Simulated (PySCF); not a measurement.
# MnH₄S₄: ligand-field states

Aim: compute the ligand-field states of MnH₄S₄.

Programs: PySCF 2.14.0, with routines of our own; each step states its level. All values are computed. Atoms count from 0.

## (1) The system as given

9 atoms, charge 0, states of the metal's open shell are computed; geometry from: model geometry, bond lengths from ionic radii.

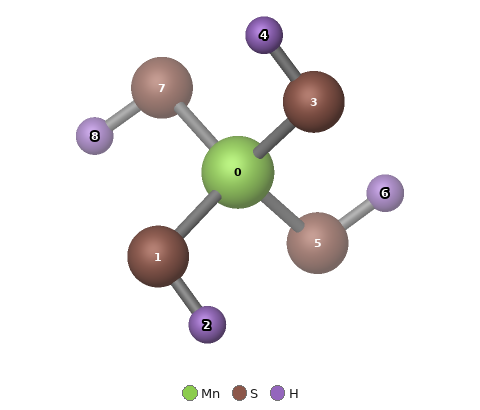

The starting geometry (manganese green, sulfur brown, hydrogen purple); sticks join atoms by distance alone.

## (2) Ligand-field states: state-averaged CASSCF

Job settings and geometry (Å):

```
{"job": {"kind": "lf", "basis": {"metal": "x2c-TZVPall", "ligand": "x2c-SVPall"}, "nevpt": true}, "charge": 0, "metal": "Mn", "open_shell": "d3"}
Mn     0.000000     0.000000     0.000000
S      1.241303     1.241303     1.241303
H      0.452260     2.319021     1.385641
S     -1.241303    -1.241303     1.241303
H     -0.452260    -2.319021     1.385641
S     -1.241303     1.241303    -1.241303
H     -2.319021     0.452260    -1.385641
S      1.241303    -1.241303    -1.241303
H      2.319021    -0.452260    -1.385641
```

Method: state-averaged CASSCF of the metal d shell, SC-NEVPT2 on the averaged canonical orbitals, state-interaction spin-orbit coupling.

Command:

```
$ OMP_NUM_THREADS=1 python lf_run.py task.json out
```

The driver reads the jobs from task.json and runs them one after another.

Standard output:

```text
basis functions 140, electrons 93, active (3e, 5o)
stage 1: DIIS on the effective Fock matrix, level shift 0.30
cycle   1  E = -2747.1027769573  dE = -2.747e+03  max|g| = 2.882e+00
cycle   2  E = -2751.4887052529  dE = -4.386e+00  max|g| = 9.621e-01
cycle   3  E = -2753.2163357656  dE = -1.728e+00  max|g| = 2.236e-01
cycle   4  E = -2753.2759677387  dE = -5.963e-02  max|g| = 7.672e-02
cycle   5  E = -2753.2886810006  dE = -1.271e-02  max|g| = 7.111e-02
cycle   6  E = -2753.2955196099  dE = -6.839e-03  max|g| = 1.878e-02
cycle   7  E = -2753.2963816330  dE = -8.620e-04  max|g| = 2.299e-02
cycle   8  E = -2753.2971146565  dE = -7.330e-04  max|g| = 1.445e-02
cycle   9  E = -2753.2974092773  dE = -2.946e-04  max|g| = 1.042e-02
cycle  10  E = -2753.2974024913  dE =  6.786e-06  max|g| = 1.202e-02
cycle  11  E = -2753.2969815744  dE =  4.209e-04  max|g| = 2.606e-02
cycle  12  E = -2753.2930333910  dE =  3.948e-03  max|g| = 7.281e-02
cycle  13  E = -2753.2575217212  dE =  3.551e-02  max|g| = 2.305e-01
cycle  14  E = -2753.0845174572  dE =  1.730e-01  max|g| = 5.567e-01
cycle  15  E = -2752.6730950853  dE =  4.114e-01  max|g| = 8.092e-01
stage 2: quasi-Newton rotations from the point of smallest gradient
cycle  17  E = -2753.2974980515  dE = -8.877e-05  max|g| = 8.413e-03
cycle  18  E = -2753.2975344876  dE = -3.644e-05  max|g| = 6.468e-03
cycle  19  E = -2753.2975789749  dE = -4.449e-05  max|g| = 9.538e-04
cycle  20  E = -2753.2975807654  dE = -1.790e-06  max|g| = 5.862e-04
cycle  21  E = -2753.2975819045  dE = -1.139e-06  max|g| = 1.601e-04
cycle  22  E = -2753.2975819799  dE = -7.539e-08  max|g| = 6.792e-05
cycle  23  E = -2753.2975820085  dE = -2.855e-08  max|g| = 2.212e-05
cycle  24  E = -2753.2975820122  dE = -3.673e-09  max|g| = 1.528e-05
cycle  25  E = -2753.2975820131  dE = -9.622e-10  max|g| = 4.558e-06
converged average energy = -2753.2975820131

 mult deg   label        CASSCF/cm-1   NEVPT2/cm-1
   2   1   2A                  0.0           0.0
   4   2   4E             -10599.2       12840.3
   2   1   2B               1606.5       13599.8
   4   1   4A              -7802.9       19525.8
   2   2   2E               4767.0       21136.9
   2   2   2E               2789.3       22873.7
   4   1   4B              -4823.6       24760.6
   2   1   2A               5077.8       28545.5
   2   2   2E               9040.2       29747.0
   2   1   2B               8229.1       34285.1
   2   1   2A               6877.8       35147.3
   2   1   2A              10902.5       35804.2
   4   2   4E               3280.0       36103.2
   2   1   2A              12361.3       38724.7
   2   1   2B              13189.3       41079.0
   2   1   2B              14850.0       42499.2
   4   1   4A              12397.1       43227.0
   4   2   4E              12266.6       43463.2
   2   2   2E              15339.2       43921.2
   2   2   2E              19122.6       48115.1
   2   1   2B              21905.9       48382.4
   2   1   2B              26248.9       49939.3
   2   2   2E              20487.0       51179.4
   4   1   4B              16329.0       51602.0
   2   1   2B              25390.3       52878.4
   2   1   2B              26980.5       53673.9
   2   2   2E              27715.6       53687.2
   2   1   2A              23169.7       53720.7
   2   1   2A              21111.3       54218.9
   2   2   2E              24882.1       54435.2
   2   2   2E              31263.9       56729.0
   2   1   2A              28768.3       57603.9
   2   1   2A              31272.9       58367.2
   2   1   2B              41032.8       59928.9
   2   1   2A              44946.2       65078.9
   2   2   2E              48479.6       65087.3
   2   1   2B              48531.4       65920.1

spin-orbit levels / cm-1
      0.00  x2  2A 1.00
  12653.46  x2  4E 0.91 2B 0.09
  12800.85  x2  4E 1.00
  12879.38  x2  4E 1.00
  12950.46  x2  4E 1.00
  13701.80  x2  2B 0.91 4E 0.09
  19532.55  x2  4A 1.00
  19536.11  x2  4A 1.00
  21118.43  x2  2E 0.99
  21135.59  x2  2E 1.00
  22842.43  x2  2E 1.00
  22920.13  x2  2E 1.00
  24787.50  x2  4B 1.00
  24801.90  x2  4B 0.99
  28540.25  x2  2A 0.99
  29720.68  x2  2E 0.99
  29782.98  x2  2E 1.00
  34280.35  x2  2B 0.99
  35165.59  x2  2A 1.00
  35750.57  x2  2A 0.87 4E 0.13
  36089.10  x2  4E 0.99
  36110.93  x2  4E 0.99
  36134.97  x2  4E 1.00
  36204.03  x2  4E 0.88 2A 0.12
  38734.05  x2  2A 1.00
  41092.71  x2  2B 1.00
  42471.44  x2  2B 0.96
  43194.26  x2  4A 0.85 4E 0.13
  43197.78  x2  4A 0.92 4E 0.04 2E 0.03
  43437.30  x2  4E 0.98
```

Run time: 13 s. Hardware: 1 thread of Arm Neoverse V1, shared host; peak memory 0.33 GiB.

Warnings kept with the result: strongly covalent, metal-shell active space is small for this complex.

In short:

```
             quantity     value
spin-orbit constant ζ  243 cm⁻¹
```

Powder susceptibility:

```
T (K)  χT (cm³ K/mol)  μ(eff)
    2           0.365    1.71
    5           0.365    1.71
   10           0.366    1.71
   20           0.366    1.71
   30           0.367    1.71
   50           0.368    1.72
   75           0.370    1.72
  100           0.371    1.72
  150           0.375    1.73
  200           0.378    1.74
  250           0.381    1.75
  300           0.384    1.75
```

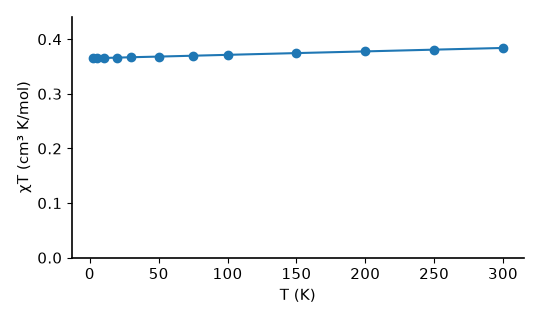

χT against temperature.

The fields below are evaluated on a grid from the run's orbitals.

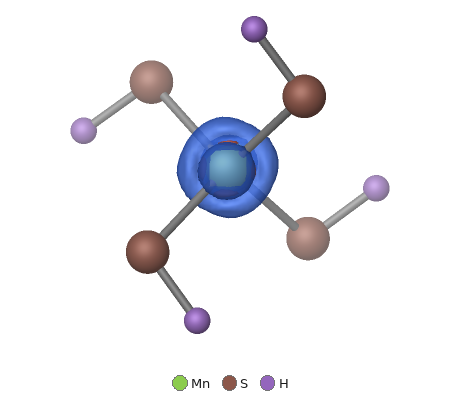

Spin density at ±0.1 e/Å³ (alpha excess blue, beta excess red).

In these pictures sticks join atoms by distance alone, so bonds to metals can be missing or extra.

## (3) Ligand-field states: state-averaged CASSCF (bond length × 0.92)

Job settings and geometry (Å):

```
{"job": {"kind": "lf", "basis": {"metal": "x2c-TZVPall", "ligand": "x2c-SVPall"}, "nevpt": true, "reuse": true}, "charge": 0, "metal": "Mn", "open_shell": "d3"}
Mn     0.000000     0.000000     0.000000
S      1.141999     1.141999     1.141999
H      0.352955     2.219717     1.286337
S     -1.141999    -1.141999     1.141999
H     -0.352955    -2.219717     1.286337
S     -1.141999     1.141999    -1.141999
H     -2.219717     0.352955    -1.286337
S      1.141999    -1.141999    -1.141999
H      2.219717    -0.352955    -1.286337
```

Method: state-averaged CASSCF of the metal d shell, SC-NEVPT2 on the averaged canonical orbitals, state-interaction spin-orbit coupling.

Standard output:

```text
basis functions 140, electrons 93, active (3e, 5o)
start from the orbitals of the previous structure
stage 1: DIIS on the effective Fock matrix, level shift 0.30
cycle   1  E = -2748.1820696899  dE = -2.748e+03  max|g| = 5.985e+00
cycle   2  E = -2749.8594775606  dE = -1.677e+00  max|g| = 1.836e+00
cycle   3  E = -2748.2461584472  dE =  1.613e+00  max|g| = 2.804e+00
cycle   4  E = -2753.0074919827  dE = -4.761e+00  max|g| = 3.118e-01
cycle   5  E = -2753.1430663958  dE = -1.356e-01  max|g| = 1.594e-01
cycle   6  E = -2753.1886906355  dE = -4.562e-02  max|g| = 7.272e-02
cycle   7  E = -2753.1938009148  dE = -5.110e-03  max|g| = 6.295e-02
cycle   8  E = -2753.1970507880  dE = -3.250e-03  max|g| = 2.427e-02
cycle   9  E = -2753.1969321269  dE =  1.187e-04  max|g| = 4.249e-02
cycle  10  E = -2753.1977389784  dE = -8.069e-04  max|g| = 3.255e-02
cycle  11  E = -2753.1983531895  dE = -6.142e-04  max|g| = 1.736e-02
cycle  12  E = -2753.1984849330  dE = -1.317e-04  max|g| = 1.316e-02
cycle  13  E = -2753.1985309303  dE = -4.600e-05  max|g| = 1.381e-02
cycle  14  E = -2753.1985464940  dE = -1.556e-05  max|g| = 1.321e-02
cycle  15  E = -2753.1985513983  dE = -4.904e-06  max|g| = 1.350e-02
cycle  16  E = -2753.1985501879  dE =  1.210e-06  max|g| = 1.360e-02
cycle  17  E = -2753.1985787182  dE = -2.853e-05  max|g| = 1.263e-02
cycle  18  E = -2753.1985949831  dE = -1.626e-05  max|g| = 1.189e-02
cycle  19  E = -2753.1985786540  dE =  1.633e-05  max|g| = 1.239e-02
cycle  20  E = -2753.1985214160  dE =  5.724e-05  max|g| = 1.357e-02
cycle  21  E = -2753.1984361167  dE =  8.530e-05  max|g| = 1.257e-02
cycle  22  E = -2753.1982670144  dE =  1.691e-04  max|g| = 1.489e-02
cycle  23  E = -2753.1979266948  dE =  3.403e-04  max|g| = 1.829e-02
cycle  24  E = -2753.1971078998  dE =  8.188e-04  max|g| = 2.766e-02
cycle  25  E = -2753.1952020595  dE =  1.906e-03  max|g| = 3.761e-02
stage 2: quasi-Newton rotations from the point of smallest gradient
cycle  27  E = -2753.1986846511  dE = -8.967e-05  max|g| = 3.579e-03
cycle  28  E = -2753.1986974722  dE = -1.282e-05  max|g| = 1.848e-03
cycle  30  E = -2753.1987006950  dE = -3.223e-06  max|g| = 9.335e-04
cycle  31  E = -2753.1987021723  dE = -1.477e-06  max|g| = 2.648e-04
cycle  32  E = -2753.1987023435  dE = -1.712e-07  max|g| = 9.414e-05
cycle  33  E = -2753.1987023751  dE = -3.154e-08  max|g| = 3.292e-05
cycle  34  E = -2753.1987023821  dE = -7.000e-09  max|g| = 1.767e-05
cycle  35  E = -2753.1987023832  dE = -1.131e-09  max|g| = 7.077e-06
converged average energy = -2753.1987023832

 mult deg   label        CASSCF/cm-1   NEVPT2/cm-1
   2   1   2A                  0.0           0.0
   2   1   2B               4478.2       19377.2
   4   2   4E              -5359.6       20669.6
   2   2   2E               5475.6       22270.2
   4   1   4A              -1435.4       27612.5
   2   2   2E               7795.5       29511.6
   4   1   4B               1881.9       32978.5
   2   2   2E              12588.6       35799.5
   2   1   2A              10345.9       36488.4
   2   1   2B              13103.5       38281.0
   2   1   2A              12113.4       41723.2
   2   1   2A              15949.6       42418.4
   4   2   4E              11269.0       44036.7
   2   1   2A              17908.1       44920.0
   2   1   2B              20131.5       45643.2
   2   1   2B              18930.9       47647.5
   2   2   2E              21812.7       51470.2
   2   2   2E              25641.4       53857.8
   4   1   4A              20928.5       54671.4
   2   1   2B              28134.8       55860.9
   4   2   4E              20881.8       56383.4
   2   2   2E              28211.3       61399.2
   2   1   2B              32778.3       62286.7
   2   1   2B              31527.5       62468.0
   2   1   2B              35541.5       63537.7
   2   1   2A              31147.3       63777.8
   4   1   4B              28490.1       64063.7
   2   2   2E              32991.3       64654.8
   2   1   2A              30200.4       66557.6
   2   2   2E              34800.2       66669.1
   2   2   2E              39947.2       68360.2
   2   1   2A              38630.7       69014.6
   2   1   2A              40523.2       70000.0
   2   1   2B              47078.5       70512.1
   2   1   2A              51646.3       75359.6
   2   1   2B              55619.6       76802.8
   2   2   2E              56122.4       77882.6

spin-orbit levels / cm-1
      0.00  x2  2A 1.00
  19318.81  x2  2B 0.95 4E 0.04
  20634.12  x2  4E 0.99
  20681.50  x2  4E 0.96 2B 0.04
  20691.91  x2  4E 1.00
  20738.20  x2  4E 1.00
  22236.09  x2  2E 1.00
  22318.06  x2  2E 1.00
  27616.62  x2  4A 1.00
  27617.23  x2  4A 1.00
  29493.46  x2  2E 0.99
  29515.46  x2  2E 1.00
  32997.04  x2  4B 1.00
  33005.81  x2  4B 0.99
  35793.33  x2  2E 0.99
  35797.57  x2  2E 1.00
  36499.13  x2  2A 0.99
  38288.91  x2  2B 1.00
  41736.70  x2  2A 1.00
  42404.21  x2  2A 0.99
  44019.37  x2  4E 0.99
  44042.64  x2  4E 1.00
  44053.50  x2  4E 1.00
  44069.24  x2  4E 0.98
  44935.80  x2  2A 0.99
  45667.06  x2  2B 0.99
  47659.38  x2  2B 1.00
  51451.07  x2  2E 1.00
  51506.73  x2  2E 1.00
  53817.58  x2  2E 0.99
```

Run time: 12 s. Hardware: 1 thread of Arm Neoverse V1, shared host; peak memory 0.33 GiB.

Warnings kept with the result: strongly covalent, metal-shell active space is small for this complex.

In short:

```
             quantity     value
spin-orbit constant ζ  212 cm⁻¹
```

Powder susceptibility:

```
T (K)  χT (cm³ K/mol)  μ(eff)
    2           0.367    1.71
   20           0.368    1.72
  100           0.372    1.72
  300           0.381    1.75
```

## (4) Ligand-field states: state-averaged CASSCF (bond length × 0.96)

Job settings and geometry (Å):

```
{"job": {"kind": "lf", "basis": {"metal": "x2c-TZVPall", "ligand": "x2c-SVPall"}, "nevpt": true, "reuse": true}, "charge": 0, "metal": "Mn", "open_shell": "d3"}
Mn     0.000000     0.000000     0.000000
S      1.191651     1.191651     1.191651
H      0.402607     2.269369     1.335989
S     -1.191651    -1.191651     1.191651
H     -0.402607    -2.269369     1.335989
S     -1.191651     1.191651    -1.191651
H     -2.269369     0.402607    -1.335989
S      1.191651    -1.191651    -1.191651
H      2.269369    -0.402607    -1.335989
```

With the program's defaults for keys left out, this is: state-averaged CASSCF of the metal d shell, SC-NEVPT2 on the averaged canonical orbitals, state-interaction spin-orbit coupling.

Standard output:

```text
basis functions 140, electrons 93, active (3e, 5o)
start from the orbitals of the previous structure
stage 1: DIIS on the effective Fock matrix, level shift 0.30
cycle   1  E = -2751.5528259445  dE = -2.752e+03  max|g| = 4.491e+00
cycle   2  E = -2753.1866762954  dE = -1.634e+00  max|g| = 3.746e-01
cycle   3  E = -2753.2541865604  dE = -6.751e-02  max|g| = 7.146e-02
cycle   4  E = -2753.2614285584  dE = -7.242e-03  max|g| = 3.197e-02
cycle   5  E = -2753.2609960684  dE =  4.325e-04  max|g| = 5.726e-02
cycle   6  E = -2753.2569218028  dE =  4.074e-03  max|g| = 8.508e-02
cycle   7  E = -2753.2506951750  dE =  6.227e-03  max|g| = 1.101e-01
cycle   8  E = -2753.2250034071  dE =  2.569e-02  max|g| = 1.838e-01
cycle   9  E = -2753.1260918267  dE =  9.891e-02  max|g| = 4.228e-01
cycle  10  E = -2752.7825307264  dE =  3.436e-01  max|g| = 7.706e-01
cycle  11  E = -2752.0278008934  dE =  7.547e-01  max|g| = 1.217e+00
cycle  12  E = -2751.0100222740  dE =  1.018e+00  max|g| = 1.714e+00
cycle  13  E = -2750.1017233363  dE =  9.083e-01  max|g| = 2.197e+00
cycle  14  E = -2749.4648515618  dE =  6.369e-01  max|g| = 2.523e+00
cycle  15  E = -2749.0107982981  dE =  4.541e-01  max|g| = 2.648e+00
stage 2: quasi-Newton rotations from the point of smallest gradient
cycle  18  E = -2753.2631708619  dE = -1.742e-03  max|g| = 2.210e-02
cycle  19  E = -2753.2643165743  dE = -1.146e-03  max|g| = 4.564e-03
cycle  20  E = -2753.2643501657  dE = -3.359e-05  max|g| = 9.296e-04
cycle  21  E = -2753.2643550521  dE = -4.886e-06  max|g| = 4.008e-04
cycle  22  E = -2753.2643557610  dE = -7.089e-07  max|g| = 2.037e-04
cycle  23  E = -2753.2643559898  dE = -2.288e-07  max|g| = 7.421e-05
cycle  24  E = -2753.2643560199  dE = -3.006e-08  max|g| = 4.397e-05
cycle  25  E = -2753.2643560281  dE = -8.236e-09  max|g| = 1.847e-05
cycle  26  E = -2753.2643560296  dE = -1.504e-09  max|g| = 5.549e-06
converged average energy = -2753.2643560296

 mult deg   label        CASSCF/cm-1   NEVPT2/cm-1
   2   1   2A                  0.0           0.0
   4   2   4E              -8124.0       16424.6
   2   1   2B               2885.7       16527.6
   2   2   2E               4320.2       23076.9
   4   1   4A              -4841.0       23130.0
   2   2   2E               6137.3       24525.0
   4   1   4B              -1677.4       28368.9
   2   1   2A               7562.9       32424.6
   2   2   2E              10780.8       32554.7
   2   1   2B              10637.0       36284.1
   2   1   2A               9431.5       38091.8
   2   1   2A              13305.6       38749.4
   4   2   4E               7074.5       39586.4
   2   1   2A              15051.6       41516.8
   2   1   2B              16010.8       44096.9
   2   1   2B              17571.0       44391.7
   2   2   2E              18444.6       47308.4
   4   1   4A              16467.2       48441.0
   4   2   4E              16202.9       49171.7
   2   2   2E              22352.7       50417.3
   2   1   2B              24991.1       50725.9
   2   1   2B              29185.0       55390.4
   2   2   2E              24176.0       56253.4
   4   1   4B              21848.5       57221.4
   2   1   2B              28373.5       57272.2
   2   1   2A              27023.5       58343.4
   2   1   2B              31076.5       58868.4
   2   2   2E              30885.3       59091.1
   2   2   2E              28836.6       59234.8
   2   1   2A              25382.7       59888.0
   2   2   2E              35192.8       62362.0
   2   1   2A              33391.5       62839.4
   2   1   2A              35495.0       63730.8
   2   1   2B              43731.5       64583.5
   2   1   2A              48114.0       69822.9
   2   1   2B              51790.9       71027.6
   2   2   2E              51976.8       71032.8

spin-orbit levels / cm-1
      0.00  x2  2A 1.00
  16132.44  x2  4E 0.65 2B 0.35
  16387.73  x2  4E 0.99
  16456.82  x2  4E 1.00
  16516.67  x2  4E 1.00
  16749.76  x2  2B 0.64 4E 0.35
  23030.04  x2  2E 0.92 4A 0.08
  23072.25  x2  2E 0.55 4A 0.45
  23147.13  x2  4A 0.92 2E 0.08
  23187.91  x2  4A 0.55 2E 0.45
  24505.10  x2  2E 0.99
  24530.13  x2  2E 1.00
  28391.48  x2  4B 1.00
  28402.39  x2  4B 0.99
  32371.00  x2  2A 0.75 2E 0.25
  32568.18  x2  2E 1.00
  32597.05  x2  2E 0.75 2A 0.25
  36288.22  x2  2B 1.00
  38108.04  x2  2A 1.00
  38722.25  x2  2A 0.96 4E 0.03
  39576.15  x2  4E 1.00
  39593.19  x2  4E 1.00
  39609.75  x2  4E 1.00
  39647.15  x2  4E 0.96 2A 0.03
  41527.99  x2  2A 1.00
  44107.32  x2  2B 0.99
  44400.30  x2  2B 0.99
  47280.32  x2  2E 0.99
  47342.43  x2  2E 0.98
  48447.55  x2  4A 0.99
```

It took 11 s on 1 thread of Arm Neoverse V1, shared host; peak memory 0.33 GiB.

Warnings kept with the result: strongly covalent, metal-shell active space is small for this complex.

From this job:

```
             quantity     value
spin-orbit constant ζ  230 cm⁻¹
```

Powder susceptibility:

```
T (K)  χT (cm³ K/mol)  μ(eff)
    2           0.367    1.71
   20           0.368    1.72
  100           0.372    1.73
  300           0.383    1.75
```

(Continued in part 2 of 2.)
